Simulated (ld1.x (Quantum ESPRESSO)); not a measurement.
# Zr: generating and testing a PAW potential

Do these settings give a usable potential? It is generated, then checked for transferability, scattering, ghosts and hardness.

Program: ld1.x (Quantum ESPRESSO) 7.5. Reference atom: LDA (PZ), scalar-relativistic, spherical and spin-unpolarised. All values are calculated.

2 further runs of the same task are left out: 1 that didn't finish, 1 set aside as unsound or not needed.

## Step 1: Starting point

The settings as typed:

- element: zirconium (Zr, Z = 40)
- type: PAW
- frozen core: [Ar] 3d10
- valence charge: 12
- reference configuration: 4s2 4p6 4d2 5s2 5p0
- partial waves: 4s (bound): rcut 1.90, rcutus 2.40 bohr; 5s (bound): rcut 1.90, rcutus 2.40 bohr; 4p (bound): rcut 1.80, rcutus 2.10 bohr; 5p (bound, empty): rcut 1.80, rcutus 2.10 bohr; 4d (bound): rcut 2.40, rcutus 2.65 bohr; 4d channel at 0.8 Ry: rcut 2.40, rcutus 2.65 bohr
- local potential: all-electron potential smoothed inside 2.20 bohr (lloc = -1)
- core correction: not asked for
- augmentation charge: PSQ, inside the norm-conserving radii

The nodes and maxima of the atom's own shells, from an earlier all-electron run, set the scale for the radii.

All-electron outer shells of the reference configuration (LDA (PZ), scalar-relativistic, ld1.x):

```csv
shell,level (eV),outermost node (bohr),outermost maximum (bohr)
3p,-317.24,0.18,0.40
3d,-174.95,–,0.35
4s,-54.51,0.55,1.08
4p,-32.50,0.56,1.17
5s,-4.60,1.47,3.11
4d,-3.74,0.58,1.61
5p,-1.55,1.70,4.15
```

## Step 2: Generating the potential

File Zr.in:

```
 &input
   title='Zr', zed=40., rel=1, dft='PZ', iswitch=3,
   config='[Kr] 4d2 5s2 5p0',
   nld=3, rlderiv=2.90, eminld=-6.0, emaxld=5.0, deld=0.02
 /
 &inputp
   pseudotype=3, lpaw=.true., tm=.true., lloc=-1, rcloc=2.20,
   nlcc=.false.,
   which_augfun='PSQ', rmatch_augfun_nc=.true.,
   file_pseudopw='Zr.UPF', file_wfcaegen='ae.wfc', file_wfcncgen='nc.wfc', file_beta='beta', file_chi='chi', file_wfcusgen='us.wfc'
 /
6
4S  1  0   2.00   0.00  1.90  2.40  0.0
5S  2  0   2.00   0.00  1.90  2.40  0.0
4P  2  1   6.00   0.00  1.80  2.10  0.0
5P  3  1   0.00   0.00  1.80  2.10  0.0
4D  3  2   2.00   0.00  2.40  2.65  0.0
4D  3  2   0.00   0.80  2.40  2.65  0.0
 &test
   configts(1)='4s2 4p6 4d2 5s2 5p0'
 /
```

The run is started by

```console
$ ld1.x < Zr.in > Zr.out
```

The output, Zr.out (without the banner and most projector matrices):

```text
     Program LD1 v.7.5
     --------------------------- All-electron run ----------------------------

     Zr
     scalar relativistic calculation

     atomic number is 40.00
     dft =PZ   lsd =0 sic =0 latt =0  beta=0.20 tr2=1.0E-14
     Exchange-correlation= PZ
                           (   1   1   0   0   0   0   0)
     mesh =1225 r(mesh) = 100.59681 a.u. xmin = -7.00 dx = 0.01250
     1 Ry =  13.60569312 eV, c = 137.03599908

     n l     nl                  e(Ry)          e(Ha)          e(eV)
     1 0     1S 1( 2.00)     -1308.2121      -654.1060    -17799.1317
     2 0     2S 1( 2.00)      -181.3068       -90.6534     -2466.8044
     2 1     2P 1( 6.00)      -161.8116       -80.9058     -2201.5592
     3 0     3S 1( 2.00)       -29.6668       -14.8334      -403.6376
     3 1     3P 1( 6.00)       -23.3167       -11.6583      -317.2397
     4 0     4S 1( 2.00)        -4.0066        -2.0033       -54.5120
     4 1     4P 1( 6.00)        -2.3887        -1.1944       -32.5004
     3 2     3D 1(10.00)       -12.8583        -6.4292      -174.9463
     4 2     4D 1( 2.00)        -0.2746        -0.1373        -3.7368
     5 0     5S 1( 2.00)        -0.3378        -0.1689        -4.5954
     5 1     5P 1( 0.00)        -0.1140        -0.0570        -1.5504

     final scf error:  5.0E-15 reached in  39 iterations

     Etot =   -7189.192687 Ry,   -3594.596343 Ha,  -97813.949498 eV

     Ekin =    7389.840295 Ry,    3694.920147 Ha,  100543.899282 eV
     Encl =  -17318.655363 Ry,   -8659.327681 Ha, -235632.310165 eV
     Eh   =    2959.438073 Ry,    1479.719037 Ha,   40265.206243 eV
     Exc  =    -219.815693 Ry,    -109.907846 Ha,   -2990.744857 eV

     normalization and overlap integrals

     s(1S/1S) =  1.000000  <r> =   0.0371  <r2> =    0.0019  r(max) =   0.0241
     s(2S/2S) =  1.000000  <r> =   0.1628  <r2> =    0.0312  r(max) =   0.1368
     s(2P/2P) =  1.000000  <r> =   0.1418  <r2> =    0.0246  r(max) =   0.1093
     s(3S/3S) =  1.000000  <r> =   0.4594  <r2> =    0.2420  r(max) =   0.4111
     s(3P/3P) =  1.000000  <r> =   0.4628  <r2> =    0.2497  r(max) =   0.4010
     s(4S/4S) =  1.000000  <r> =   1.2117  <r2> =    1.6673  r(max) =   1.0764
     s(4P/4P) =  1.000000  <r> =   1.3690  <r2> =    2.1551  r(max) =   1.1748
     s(3D/3D) =  1.000000  <r> =   0.4528  <r2> =    0.2481  r(max) =   0.3451
     s(4D/4D) =  1.000000  <r> =   2.2967  <r2> =    6.6053  r(max) =   1.6058
     s(5S/5S) =  1.000000  <r> =   3.6937  <r2> =   15.5874  r(max) =   3.1147
     s(5P/5P) =  1.000000  <r> =   5.0663  <r2> =   29.7732  r(max) =   4.1521

     ------------------------ End of All-electron run ------------------------

     --------------------- Generating PAW atomic setup --------------------

      Generating local potential from pseudized AE potential:
      Matching radius rcloc =   2.2000

      Local pseudo, rcloc= 2.195 Estimated cut-off energy=     5.14 Ry

      Computing core charge for PAW:

       r > 0.80 : true rho core
       r < 0.80 : rho core = a sin(br)/r    a=  20.71  b=   3.40

      Integrated core pseudo-charge :   6.20
      Wfc-us  4S rcutus= 2.426  Estimated cut-off energy=     9.80 Ry
      Wfc-us  5S rcutus= 2.426  Estimated cut-off energy=    20.12 Ry
      Wfc-us  4P rcutus= 2.088  Estimated cut-off energy=    19.35 Ry
      Wfc-us  5P rcutus= 2.088  Estimated cut-off energy=    35.48 Ry
      Wfc-us  4D rcutus= 2.681  Estimated cut-off energy=    16.06 Ry
      Wfc-us  4D rcutus= 2.681  Estimated cut-off energy=    27.72 Ry

     Required augmentation: PSQ   radius:    2.650000
      Problem with multipole  2  0:  6  2 l3=  2     -0.0000106

     Q pseudized with Bessel functions
     Expected ecutrho=     125.0358 due to l1=  1   l2=  2

     Estimated PAW energy = -298.685112 Ryd

     The PAW screened D coefficients
    -0.24448     2.17310     0.00000     0.00000     0.00000     0.00000
     2.17310     1.66019     0.00000     0.00000     0.00000     0.00000
     0.00000     0.00000    -0.79908     0.03884     0.00000     0.00000
     0.00000     0.00000     0.03884    -0.06599     0.00000     0.00000
     0.00000     0.00000     0.00000     0.00000    -0.27998    -0.12877
     0.00000     0.00000     0.00000     0.00000    -0.12877    -0.35689

     The PAW descreened D coefficients (US)
     1.05733    -0.25461     0.00000     0.00000     0.00000     0.00000
    -0.25461    -1.74826     0.00000     0.00000     0.00000     0.00000
     0.00000     0.00000     0.25448    -0.38970     0.00000     0.00000
     0.00000     0.00000    -0.38970    -0.52162     0.00000     0.00000
     0.00000     0.00000     0.00000     0.00000     1.25604     0.72649
     0.00000     0.00000     0.00000     0.00000     0.72649    -1.01091

     ------------------- End of pseudopotential generation -------------------

     [... the all-electron block is printed once more ...]


     Computing logarithmic derivative in   2.90778
     Computing logarithmic derivative in   2.90778
     Computing the partial wave expansion
     R is outside the sphere for l=    0 j= 0.00
     R is outside the sphere for l=    0 j= 0.00
     R is outside the sphere for l=    1 j= 0.00
     R is outside the sphere for l=    1 j= 0.00
     R is outside the sphere for l=    2 j= 0.00
     R is outside the sphere for l=    2 j= 0.00

     ---------------------- Testing the pseudopotential ----------------------

     Zr
     scalar relativistic calculation

     atomic number is 40.00   valence charge is 12.00
     dft = SLA  PZ   NOGX NOGC   lsd =0 sic =0 latt =0  beta=0.20 tr2=1.0E-14
     mesh =1225 r(mesh) = 100.59681 xmin = -7.00 dx = 0.01250

     n l     nl             e AE (Ry)        e PS (Ry)    De AE-PS (Ry)
     1 0     4S   1( 2.00)       -4.00656       -4.00653       -0.00003
     2 1     4P   1( 6.00)       -2.38873       -2.38871       -0.00002
     3 2     4D   1( 2.00)       -0.27465       -0.27464       -0.00001
     2 0     5S   1( 2.00)       -0.33776       -0.33775       -0.00000
     3 1     5P   1( 0.00)       -0.11395       -0.11395       -0.00000

     eps = 2.7E-17  iter =  6

     Etot =   -7189.192687 Ry,   -3594.596343 Ha,  -97813.949498 eV
     Etotps =  -298.685112 Ry,    -149.342556 Ha,   -4063.817968 eV

     Ekin =     138.444877 Ry,      69.222439 Ha,    1883.638511 eV
     Encl =    -291.286665 Ry,    -145.643333 Ha,   -3963.156976 eV
     Ehrt =      73.972447 Ry,      36.986224 Ha,    1006.446416 eV
     Ecxc =    -219.815771 Ry,    -109.907885 Ha,   -2990.745919 eV

     ---------------------- End of pseudopotential test ----------------------
```

Wall time 1.7 s (1 thread, shared host). This counts the later configuration tests of the new file too.

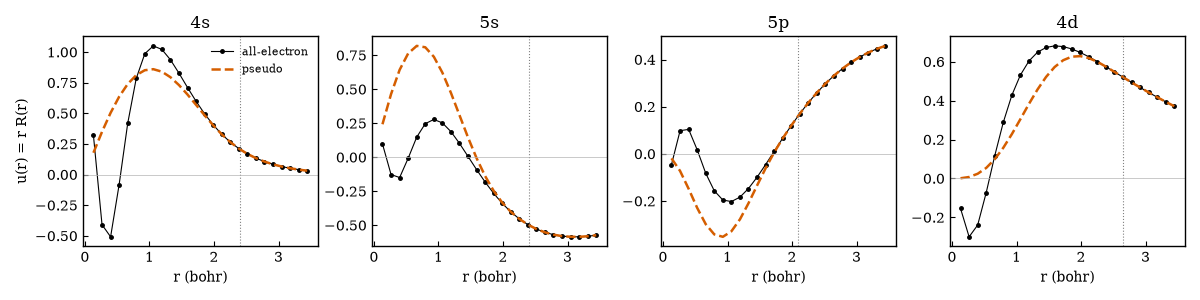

All-electron and pseudo partial waves (4s, 5s, 5p, 4d), with the matching radii dotted. The curves join 26 sampled radii, too few to resolve the innermost nodes.

## Step 3: Testing the new file in other configurations

File Zr.test.in:

```
 &input
   title='Zr', zed=40., rel=1, dft='PZ', iswitch=2,
   config='[Kr] 4d2 5s2 5p0'
 /
 &test
   file_pseudo='Zr.UPF', nconf=10,
   configts(1)='4s2 4p6 4d2 5s2 5p0',
   configts(2)='4s2 4p6 4d2 5s1 5p0',
   configts(3)='4s2 4p6 4d2 5s0 5p0',
   configts(4)='4s2 4p6 4d1 5s0 5p0',
   configts(5)='4s2 4p6 4d2 5s0 5p2',
   configts(6)='4s2 4p6 4d3 5s1 5p0',
   configts(7)='4s2 4p6 4d2 5s1 5p1',
   configts(8)='4s2 4p6 4d2 5s0 5p1',
   configts(9)='4s2 4p6 4d2 5s2 5p0', lsdts(9)=1,
   configts(10)='4s2 4p6 4d2 5s1 5p0', lsdts(10)=1
 /
```

The run is started by

```console
$ ld1.x < Zr.test.in > Zr.test.out
```

Zr.test.out, the pseudopotential blocks:

```text
     ---------------------- Testing the pseudopotential ----------------------

     Zr
     scalar relativistic calculation

     atomic number is 40.00   valence charge is 12.00
     dft =SLA  PZ   NOGX NOGC   lsd =0 sic =0 latt =0  beta=0.20 tr2=1.0E-14
     mesh =1225 r(mesh) = 100.59681 xmin = -7.00 dx = 0.01250

     n l     nl             e AE (Ry)        e PS (Ry)    De AE-PS (Ry)
     1 0     4S   1( 2.00)       -4.00656       -4.00653       -0.00003
     2 1     4P   1( 6.00)       -2.38873       -2.38871       -0.00002
     3 2     4D   1( 2.00)       -0.27465       -0.27464       -0.00001
     2 0     5S   1( 2.00)       -0.33776       -0.33775       -0.00000
     3 1     5P   1( 0.00)       -0.11395       -0.11395       -0.00000

     eps = 2.8E-17  iter =  6

     Etot =   -7189.192687 Ry,   -3594.596343 Ha,  -97813.949498 eV
     Etotps =  -298.685112 Ry,    -149.342556 Ha,   -4063.817968 eV

     Ekin =     138.444877 Ry,      69.222439 Ha,    1883.638511 eV
     Encl =    -291.286665 Ry,    -145.643333 Ha,   -3963.156976 eV
     Ehrt =      73.972447 Ry,      36.986224 Ha,    1006.446416 eV
     Ecxc =    -219.815771 Ry,    -109.907885 Ha,   -2990.745919 eV

     ---------------------- End of pseudopotential test ----------------------

     ---------------------- Testing the pseudopotential ----------------------

     Zr
     [...]
     n l     nl             e AE (Ry)        e PS (Ry)    De AE-PS (Ry)
     1 0     4S   1( 2.00)       -4.50318       -4.50317       -0.00000
     2 1     4P   1( 6.00)       -2.88496       -2.88495       -0.00001
     3 2     4D   1( 2.00)       -0.74879       -0.74880        0.00001
     2 0     5S   1( 1.00)       -0.75141       -0.75141       -0.00000
     3 1     5P   1( 0.00)       -0.47326       -0.47328        0.00002

     eps = 8.6E-15  iter =  8

     Etot =   -7188.652329 Ry,   -3594.326165 Ha,  -97806.597558 eV
     Etotps =  -298.144681 Ry,    -149.072340 Ha,   -4056.465035 eV
     dEtot_ae =       0.540358 Ry
     dEtot_ps =       0.540431 Ry,   Delta E=      -0.000073 Ry

     [...]
     ---------------------- End of pseudopotential test ----------------------

     ---------------------- Testing the pseudopotential ----------------------

     Zr
     [...]
     n l     nl             e AE (Ry)        e PS (Ry)    De AE-PS (Ry)
     1 0     4S   1( 2.00)       -5.07909       -5.07890       -0.00019
     2 1     4P   1( 6.00)       -3.45843       -3.45824       -0.00018
     3 2     4D   1( 2.00)       -1.28719       -1.28712       -0.00007
     2 0     5S   1( 0.00)       -1.19612       -1.19598       -0.00014
     3 1     5P   1( 0.00)       -0.86332       -0.86343        0.00012

     eps = 1.5E-15  iter =  9

     Etot =   -7187.679100 Ry,   -3593.839550 Ha,  -97793.356098 eV
     Etotps =  -297.171382 Ry,    -148.585691 Ha,   -4043.222623 eV
     dEtot_ae =       1.513587 Ry
     dEtot_ps =       1.513730 Ry,   Delta E=      -0.000143 Ry

     [...]
     ---------------------- End of pseudopotential test ----------------------
```

7 tests gave no usable energy difference (4s2 4p6 4d1 5s0 5p0; 4s2 4p6 4d2 5s0 5p2; 4s2 4p6 4d3 5s1 5p0; 4s2 4p6 4d2 5s1 5p1; others); the test run stopped with "negative rho".

Energies count from the reference configuration 4s2 4p6 4d2 5s2 5p0; the error is all-electron less pseudo. The frozen-core shift comes from a second all-electron run, not shown, with the core orbitals held at their reference shape; it is that run's ΔE less the relaxed one.

```tsv
valence configuration	charge	ΔE all-electron (eV)	error AE − PS (meV)	frozen-core shift (meV)
4s2 4p6 4d2 5s1 5p0	+1	7.352	-1.0	+0.9
4s2 4p6 4d2 5s0 5p0	+2	20.593	-1.9	+2.2
```

## Step 4: Logarithmic derivatives

Taken from the files of the generation run. The phase is arctan(r·u′/u) with u = r·R, unwrapped, with energies in Ry. A pole is an energy at which the radial function vanishes at the test radius. The pseudo phase is shifted by a multiple of π to meet the all-electron one at the reference energy. Levels narrower than the energy grid can be missing from the poles. Left out: s, where the overlap operator is not positive , so their phases aren't trusted. The last column is the largest difference on the grid between −1 and +1 Ry.

| channel | radius (bohr) | reference (Ry) | poles AE | poles PS | window around the reference with phases within 0.05 rad (Ry) | largest difference near zero (rad) |
| --- | --- | --- | --- | --- | --- | --- |
| p | 2.91 | -0.11 | -2.31, 3.06 | -2.31, 2.66 | below 2.9 | 0.017 |
| d | 2.91 | -0.27 | 0.20 | 0.20, 3.75 | below 1.8 | 0.002 |

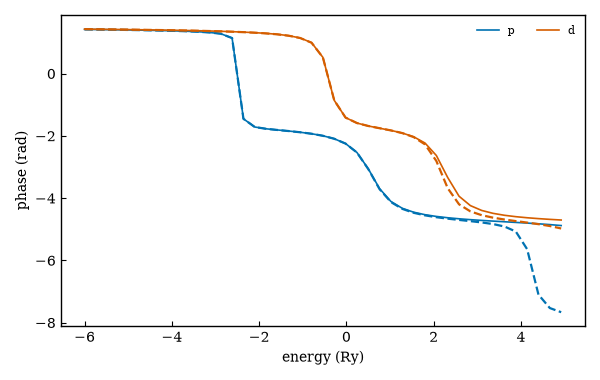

Phases by channel: all-electron solid, pseudo dashed.

## Step 5: Plane-wave convergence, by spherical Bessel functions

A separate test, outside the generator: the pseudo-atom's Hamiltonian at the reference potential is diagonalised in spherical Bessel functions j_l(qr) that vanish at 20 bohr, with q² up to the cutoff.

No cutoffs are read. The overlap operator is not positive in s (lowest eigenvalue -0.008), so the test is not defined there. The ghost test is not conclusive.

## Step 6: Summary of results

```
                                                quantity                                                 value
                                                 cutoffs                                        not determined
                                            bound ghosts                                        not determined
                            largest test error (AE − PS)  -1.9 meV, for 4s2 4p6 4d2 5s0 5p0 (7 tests unsolved)
largest phase difference near zero energy, channels read                                             0.017 rad
         lowest eigenvalue of the overlap (Bessel basis)                                            -0.008 (s)
               density cutoff estimated by the generator                                                125 Ry
```

In words: The overlap operator is not positive definite in s, so a plane-wave run would break down once the basis is large enough. The worst unpolarised test, 4s2 4p6 4d2 5s0 5p0, is off by 1.9 meV on 20.6 eV; by total energies transferability rates as very good where solved. The test run broke off, so later configurations gave nothing; the verdict rests on few tests. No cutoffs are read. Ghosts could not be judged. Near zero energy the phases of the channels with partial waves that could be evaluated agree within 0.017 rad.
